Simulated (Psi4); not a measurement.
Run report: SiN3H6F, energy and gradient calculation

- system: SiN3H6F
- method: TPSSh/6-311+G**, RKS (Psi4 1.11)

The geometry comes from this level: PBE0-D4/def2-TZVP.

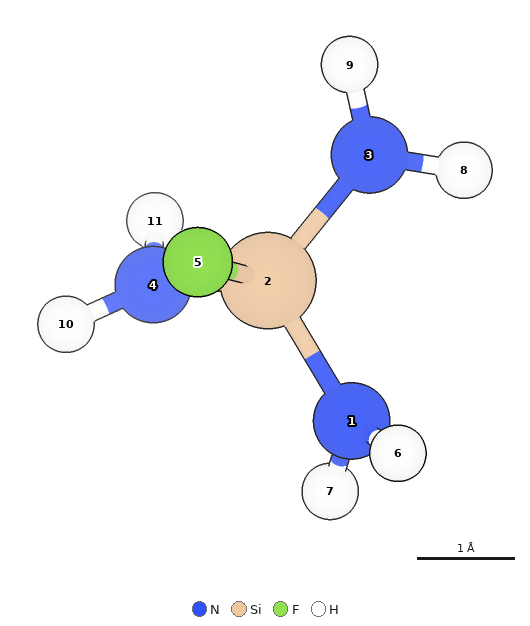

**Figure 1.** The input geometry (ball-and-stick view, seen at a tilt; atoms are numbered from 1 in the order of the input). Bond lengths as drawn: F–Si 1.61 Å, H–N 1.00 to 1.01 Å and N–Si 1.70 Å.

### Input file (calc.inp)
```
memory 1600 mb

molecule {
  0 1
  N     -1.479800    -0.660900    -0.004000
  Si    -0.084200     0.307600    -0.010500
  N      0.807100     0.058700     1.413100
  N      0.866600    -0.030000    -1.376600
  F     -0.528500     1.851400    -0.074200
  H     -2.324300    -0.402500     0.476200
  H     -1.639700    -1.321400    -0.743700
  H      0.498800    -0.611200     2.095100
  H      1.441800     0.739500     1.792200
  H      0.704000     0.387500    -2.276400
  H      1.803600    -0.375800    -1.270400
  symmetry c1
}

set basis 6-311+G**
set scf_type df
set orbital_optimizer_package ooo

e, wfn = gradient("tpssh", return_wfn=True)
```

Hardware: 1 thread of Intel Xeon (Sapphire Rapids), 16 GiB of memory available, shared host.

Launch command:
```bash
psi4 calc.inp calc.out -n 1
```

### What the program printed
```
Psi4 1.11 release

gradient() will perform analytic gradient computation.

   => Loading Basis Set <=

    Name: 6-311+G**
    Role: ORBITAL
    Keyword: BASIS

         ---------------------------------------------------------
                                   SCF
                              RKS Reference
                        1 Threads,   1525 MiB Core
         ---------------------------------------------------------

  ==> Geometry <==

    Molecular point group: c1
    Full point group: C1

    Geometry (in Angstrom), charge = 0, multiplicity = 1:

       Center              X                  Y                   Z               Mass
    ------------   -----------------  -----------------  -----------------  -----------------
         N           -1.383062305957    -1.011629054004     0.008361880926    14.003074004430
         SI           0.012537694043    -0.043129054004     0.001861880926    27.976926534650
         N            0.903837694043    -0.292029054004     1.425461880926    14.003074004430
         N            0.963337694043    -0.380729054004    -1.364238119074    14.003074004430
         F           -0.431762305957     1.500670945996    -0.061838119074    18.998403162730
         H           -2.227562305957    -0.753229054004     0.488561880926     1.007825032230
         H           -1.542962305957    -1.672129054004    -0.731338119074     1.007825032230
         H            0.595537694043    -0.961929054004     2.107461880926     1.007825032230
         H            1.538537694043     0.388770945996     1.804561880926     1.007825032230
         H            0.800737694043     0.036770945996    -2.264038119074     1.007825032230
         H            1.900337694043    -0.726529054004    -1.258038119074     1.007825032230

  Running in c1 symmetry.

  Rotational constants: A =      0.12533  B =      0.12495  C =      0.12081 [cm^-1]
  Rotational constants: A =   3757.19049  B =   3745.85269  C =   3621.79905 [MHz]
  Nuclear repulsion =  263.976186331759664

  Charge       = 0
  Multiplicity = 1
  Electrons    = 50
  Nalpha       = 25
  Nbeta        = 25

  ==> Algorithm <==

  SCF Algorithm Type is DF.
  DIIS enabled.
  MOM disabled.
  Fractional occupation disabled.
  Guess Type is SAD.
  Energy threshold   = 1.00e-08
  Density threshold  = 1.00e-08
  Integral threshold = 1.00e-12

  ==> Primary Basis <==

  Basis Set: 6-311+G**
    Blend: 6-311+G**
    Number of shells: 78
    Number of basis functions: 154
    Number of Cartesian functions: 159
    Spherical Harmonics?: true
    Max angular momentum: 2

  ==> DFT Potential <==

   => LibXC <=

    Version 7.1.2

   => Composite Functional: TPSSH <=

    TPSSh Hyb-GGA Exchange-Correlation Functional

    Deriv               =              1
    GGA                 =           TRUE
    Meta                =           TRUE

    Exchange Hybrid     =           TRUE
    MP2 Hybrid          =          FALSE

   => Exchange Functionals <=

    0.9000   Tao, Perdew, Staroverov & Scuseria

   => Exact (HF) Exchange <=

    0.1000               HF

   => Correlation Functionals <=

    1.0000   Tao, Perdew, Staroverov & Scuseria

   => LibXC Density Thresholds  <==

    XC_HYB_MGGA_XC_TPSSH:  1.00E-15

   => Molecular Quadrature <=

    Radial Scheme          =       TREUTLER
    Pruning Scheme         =           NONE
    Nuclear Scheme         =       TREUTLER

    Blocking Scheme        =         OCTREE
    BS radius alpha        =              1
    Pruning alpha          =              1
    Radial Points          =             75
    Spherical Points       =            302
    Total Points           =         237956
    Total Blocks           =           1820
    Max Points             =            256
    Max Functions          =            152
    Weights Tolerance      =       1.00E-15

   => Loading Basis Set <=

    Name: (6-311+G** AUX)
    Role: JKFIT
    Keyword: DF_BASIS_SCF

  ==> Integral Setup <==

  DFHelper Memory: AOs need 0.137 GiB; user supplied 0.137 GiB.
  SCF_SUBTYPE=INCORE selected. In-core MEM_DF algorithm will be used.
  Using in-core AOs.

  ==> MemDFJK: Density-Fitted J/K Matrices <==

    J tasked:                   Yes
    K tasked:                   Yes
    wK tasked:                   No
    Memory [MiB]:               140
    Algorithm:                 Core
    Schwarz Cutoff:           1E-12
    Mask sparsity (%):       2.1251
    Fitting Condition:        1E-10

   => Auxiliary Basis Set <=

  Basis Set: (6-311+G** AUX)
    Blend: HEAVY-AUG-CC-PVTZ-JKFIT
    Number of shells: 222
    Number of basis functions: 742
    Number of Cartesian functions: 914
    Spherical Harmonics?: true
    Max angular momentum: 4

  Cached 50.0% of DFT collocation blocks in 0.943 [GiB].

  Minimum eigenvalue in the overlap matrix is 7.7897820047E-04.
  Reciprocal condition number of the overlap matrix is 8.6622352674E-05.
    Using symmetric orthogonalization.

  ==> Pre-Iterations <==

  SCF Guess: Superposition of Atomic Densities via on-the-fly atomic UHF (no occupation information).

   -------------------------
    Irrep   Nso     Nmo
   -------------------------
     A        154     154
   -------------------------
    Total     154     154
   -------------------------

  ==> Iterations <==

                           Total Energy        Delta E     RMS |[F,P]|

   @DF-RKS iter SAD:  -556.76595498678023   -5.56766e+02   0.00000e+00
   @DF-RKS iter   1:  -556.62511721914973   -5.56625e+02   9.67066e-03 ADIIS+DIIS
   @DF-RKS iter   2:  -556.62511721914973    0.00000e+00   1.42106e-02 EDIIS+DIIS
   @DF-RKS iter   3:  -557.45097404421176   -8.25857e-01   1.51751e-03 EDIIS+DIIS
   @DF-RKS iter   4:  -557.46694285481840   -1.59688e-02   1.22924e-03 ADIIS+DIIS
   @DF-RKS iter   5:  -557.47715514382082   -1.02123e-02   2.06649e-04 ADIIS+DIIS
   @DF-RKS iter   6:  -557.47741569263201   -2.60549e-04   6.26539e-05 ADIIS+DIIS
   @DF-RKS iter   7:  -557.47745561767090   -3.99250e-05   1.36304e-05 DIIS
   @DF-RKS iter   8:  -557.47745625416167   -6.36491e-07   8.07972e-06 DIIS
   @DF-RKS iter   9:  -557.47745677661794   -5.22456e-07   3.51795e-06 DIIS
   @DF-RKS iter  10:  -557.47745688823363   -1.11616e-07   3.45823e-07 DIIS
   @DF-RKS iter  11:  -557.47745688908526   -8.51628e-10   1.36024e-07 DIIS
   @DF-RKS iter  12:  -557.47745688919326   -1.08002e-10   4.27246e-08 DIIS
   @DF-RKS iter  13:  -557.47745688921464   -2.13731e-11   7.83684e-09 Converged
  Energy and wave function converged.

  ==> Post-Iterations <==

   Electrons on quadrature grid:
      Ntotal   =   50.0000104837 ; deviation = 1.048e-05

    Orbital Energies [Eh]
    ---------------------

    Doubly Occupied:

       1A    -66.006116     2A    -24.560167     3A    -14.219636
       4A    -14.219505     5A    -14.219447     6A     -5.240352
       7A     -3.590329     8A     -3.587407     9A     -3.587376
      10A     -1.139124    11A     -0.846965    12A     -0.817526
      13A     -0.817389    14A     -0.526631    15A     -0.479868
      16A     -0.479543    17A     -0.475412    18A     -0.425270
      19A     -0.416465    20A     -0.416285    21A     -0.368801
      22A     -0.368679    23A     -0.250012    24A     -0.249225
      25A     -0.248629

    Virtual:

      26A     -0.012120    27A      0.020766    28A      0.020883
      29A      0.040150    30A      0.074078    31A      0.074402
      32A      0.083021    33A      0.108545    34A      0.108755
      35A      0.113894    36A      0.131500    37A      0.131728
      38A      0.132116    39A      0.147530    40A      0.160991
      41A      0.162650    42A      0.162922    43A      0.177496
      44A      0.178044    45A      0.210037    46A      0.240866
      47A      0.244621    48A      0.245506    49A      0.273863
      50A      0.281055    51A      0.282166    52A      0.303796
      53A      0.344534    54A      0.345343    55A      0.362882
      56A      0.365171    57A      0.366083    58A      0.457512
      59A      0.484239    60A      0.487779    61A      0.541415
      62A      0.569952    63A      0.570759    64A      0.608606
      65A      0.617952    66A      0.694181    67A      0.695971
      68A      0.752239    69A      0.753119    70A      0.774602
      71A      0.837058    72A      0.837990    73A      0.858949
      74A      0.898944    75A      0.902112    76A      0.907712
      77A      0.978726    78A      0.979536    79A      0.985285
      80A      1.099974    81A      1.102188    82A      1.171029
      83A      1.221973    84A      1.223322    85A      1.281279
      86A      1.306283    87A      1.307067    88A      1.307897
      89A      1.444022    90A      1.448079    91A      1.454701
      92A      1.600520    93A      1.604343    94A      1.605914
      95A      1.637264    96A      1.638512    97A      1.670432
      98A      1.808986    99A      1.835560   100A      1.837935
     101A      1.960674   102A      1.999683   103A      2.000596
     104A      2.032041   105A      2.083836   106A      2.087885
     107A      2.116960   108A      2.353431   109A      2.399205
     110A      2.401116   111A      2.429565   112A      2.460108
     113A      2.461499   114A      2.485819   115A      2.538995
     116A      2.539732   117A      2.702847   118A      2.706315
     119A      2.769516   120A      2.821283   121A      2.849229
     122A      2.850288   123A      3.005459   124A      3.008592
     125A      3.010982   126A      3.086574   127A      3.087627
     128A      3.112157   129A      3.799553   130A      3.799850
     131A      3.860481   132A      3.861280   133A      3.895268
     134A      3.908484   135A      3.909755   136A      4.117268
     137A      4.322399   138A      4.382330   139A      4.382949
     140A      4.793444   141A      4.800156   142A      4.800788
     143A      5.815281   144A      6.395353   145A      6.395616
     146A      6.426625   147A     11.506822   148A     11.541058
     149A     11.542839   150A     35.717131   151A     35.717358
     152A     35.770812   153A     67.063304   154A    141.519692

    Final Occupation by Irrep:
              A
    DOCC [    25 ]
    NA   [    25 ]
    NB   [    25 ]

  @DF-RKS Final Energy:  -557.47745688921623

   => Energetics <=

    Nuclear Repulsion Energy =            263.9761863317596635
    One-Electron Energy =               -1294.0639370152282481
    Two-Electron Energy =                 521.9951473901196550
    DFT Exchange-Correlation Energy =     -49.3848535958672699
    Empirical Dispersion Energy =           0.0000000000000000
    VV10 Nonlocal Energy =                  0.0000000000000000
    Total Energy =                       -557.4774568892162279

Computation Completed

Properties will be evaluated at   0.000000,   0.000000,   0.000000 [a0]

Properties computed using the SCF density matrix

 Multipole Moments:

 ------------------------------------------------------------------------------------
     Multipole            Electronic (a.u.)      Nuclear  (a.u.)        Total (a.u.)
 ------------------------------------------------------------------------------------

 L = 1.  Multiply by 2.5417464519 to convert [e a0] to [Debye]
 Dipole X            :         -1.2489689            1.4042266            0.1552577
 Dipole Y            :          4.3498475           -4.8693569           -0.5195094
 Dipole Z            :         -0.1754008            0.1961423            0.0207415
 Magnitude           :                                                    0.5426096

 ------------------------------------------------------------------------------------

	total time  =         42 seconds =       0.70 minutes

         ------------------------------------------------------------
                                   SCF GRAD
         ------------------------------------------------------------

  ==> Geometry <==

    Molecular point group: c1
    Full point group: C1

    Geometry (in Angstrom), charge = 0, multiplicity = 1:

       Center              X                  Y                   Z               Mass
    ------------   -----------------  -----------------  -----------------  -----------------
         N           -1.383062305957    -1.011629054004     0.008361880926    14.003074004430
         SI           0.012537694043    -0.043129054004     0.001861880926    27.976926534650
         N            0.903837694043    -0.292029054004     1.425461880926    14.003074004430
         N            0.963337694043    -0.380729054004    -1.364238119074    14.003074004430
         F           -0.431762305957     1.500670945996    -0.061838119074    18.998403162730
         H           -2.227562305957    -0.753229054004     0.488561880926     1.007825032230
         H           -1.542962305957    -1.672129054004    -0.731338119074     1.007825032230
         H            0.595537694043    -0.961929054004     2.107461880926     1.007825032230
         H            1.538537694043     0.388770945996     1.804561880926     1.007825032230
         H            0.800737694043     0.036770945996    -2.264038119074     1.007825032230
         H            1.900337694043    -0.726529054004    -1.258038119074     1.007825032230

  Nuclear repulsion =  263.976186331759664

  ==> Basis Set <==

  Basis Set: 6-311+G**
    Blend: 6-311+G**
    Number of shells: 78
    Number of basis functions: 154
    Number of Cartesian functions: 159
    Spherical Harmonics?: true
    Max angular momentum: 2

  ==> DFJKGrad: Density-Fitted SCF Gradients <==

    Gradient:                    1
    J tasked:                  Yes
    K tasked:                  Yes
    wK tasked:                  No
    Integrals threads:           1
    Memory [MiB]:             1144
    Schwarz Cutoff:          1E-12
    Fitting Condition:       1E-10

   => Auxiliary Basis Set <=

  Basis Set: (6-311+G** AUX)
    Blend: HEAVY-AUG-CC-PVTZ-JKFIT
    Number of shells: 222
    Number of basis functions: 742
    Number of Cartesian functions: 914
    Spherical Harmonics?: true
    Max angular momentum: 4

  ==> DFT Potential <==

   => LibXC <=

    Version 7.1.2

   => Composite Functional: TPSSH <=

    TPSSh Hyb-GGA Exchange-Correlation Functional

    Deriv               =              1
    GGA                 =           TRUE
    Meta                =           TRUE

    Exchange Hybrid     =           TRUE
    MP2 Hybrid          =          FALSE

   => Exchange Functionals <=

    0.9000   Tao, Perdew, Staroverov & Scuseria

   => Exact (HF) Exchange <=

    0.1000               HF

   => Correlation Functionals <=

    1.0000   Tao, Perdew, Staroverov & Scuseria

   => LibXC Density Thresholds  <==

    XC_HYB_MGGA_XC_TPSSH:  1.00E-15

   => Molecular Quadrature <=

    Radial Scheme          =       TREUTLER
    Pruning Scheme         =           NONE
    Nuclear Scheme         =       TREUTLER

    Blocking Scheme        =         OCTREE
    BS radius alpha        =              1
    Pruning alpha          =              1
    Radial Points          =             75
    Spherical Points       =            302
    Total Points           =         237956
    Total Blocks           =           1820
    Max Points             =            256
    Max Functions          =            152
    Weights Tolerance      =       1.00E-15

  -Total Gradient:
     Atom            X                  Y                   Z
    ------   -----------------  -----------------  -----------------
       1        0.002166558553     0.002395918409    -0.000671879612
       2       -0.002969869539     0.010573672206    -0.000457091360
       3       -0.002155867960     0.001084457278    -0.002230621552
       4       -0.001388846354     0.001394575599     0.002785596739
       5        0.005286947973    -0.018474370409     0.000773278107
       6        0.003784073054    -0.000265312017    -0.001753107738
       7        0.001306157699     0.002871954451     0.002577355883
       8        0.000532565773     0.002424447850    -0.003104557092
       9       -0.002871686185    -0.002248866058    -0.002173704687
      10        0.000051796876    -0.001150639383     0.003951158484
      11       -0.003759105802     0.001400816870     0.000394678711

	total time  =          5 seconds =       0.08 minutes

    Psi4 run time: 0:00:46.44
```

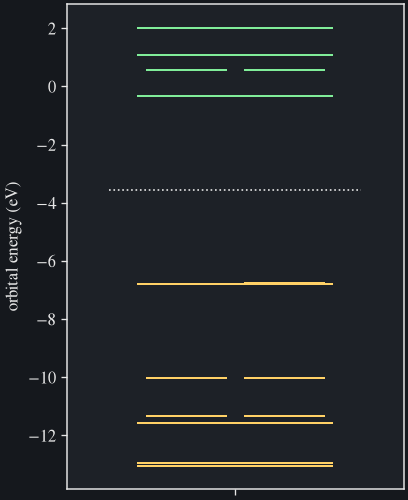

**Figure 2.** Orbital energies near the frontier; the dotted line parts filled from empty levels, and levels within 0.02 eV of each other stand side by side. Highest filled −6.77 eV, lowest empty −0.33 eV, 6.44 eV apart.

### Summary

- outcome: converged
- total energy: −557.477457 hartree
- basis functions: 154
- largest force: 0.989 eV/Å
- HOMO: −6.77 eV
- LUMO: −0.33 eV
- dipole moment: 1.38 D
- wall time: 48 s
- peak memory: 1.3 GiB
